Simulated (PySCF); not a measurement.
```yaml
atoms:
  - { symbol: N, position_ang: [-2.4334, 0.6629, 0.0529] }
  - { symbol: C, position_ang: [-1.5506, -0.4509, -0.2561] }
  - { symbol: C, position_ang: [-0.1139, -0.0439, -0.4164] }
  - { symbol: C, position_ang: [0.8820, -0.5014, 0.3242] }
  - { symbol: C, position_ang: [2.3035, -0.0476, 0.1920] }
  - { symbol: F, position_ang: [2.7619, 0.4427, 1.3773] }
  - { symbol: F, position_ang: [2.4454, 0.9546, -0.7077] }
  - { symbol: H, position_ang: [-2.3951, 1.3621, -0.6814] }
  - { symbol: H, position_ang: [-2.1463, 1.1075, 0.9185] }
  - { symbol: H, position_ang: [-1.6483, -1.1893, 0.5433] }
  - { symbol: H, position_ang: [-1.9048, -0.9018, -1.1891] }
  - { symbol: H, position_ang: [0.0766, 0.7082, -1.1724] }
  - { symbol: H, position_ang: [0.7337, -1.2420, 1.0967] }
  - { symbol: H, position_ang: [2.9886, -0.8613, -0.1040] }
```

Geometry: GFN2-xTB.

The calculation used PBE0/pcSseg-1, SCF density, gas phase, non-relativistic (PySCF).

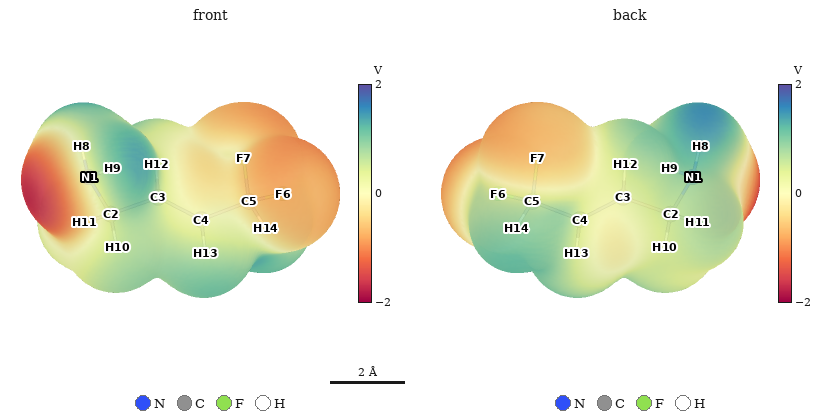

C4H7F2N (SMILES NC/C=C/C(F)F). The electrostatic potential painted on the density surface at 0.002 e/bohr³, seen from the front and from behind; the colour scale runs from red (negative) to blue (positive).

Where is the surface potential most negative and most positive?

Answer. The most negative region (about −1.7 V) lies over N1, the most positive (about +1.5 V) over H8. N1 is a likely acceptor of a hydrogen bond.

How polar is the molecule by this calculation?

Answer. Its dipole moment is 1.35 D.

The PBE0/pcSseg-1 NMR shielding run behind this (14 atoms in its input) took 75 s (wall time) on one thread of Intel Xeon at 2.5 GHz, with a peak memory of 0.71 GiB. The host was shared, so the time is rough.
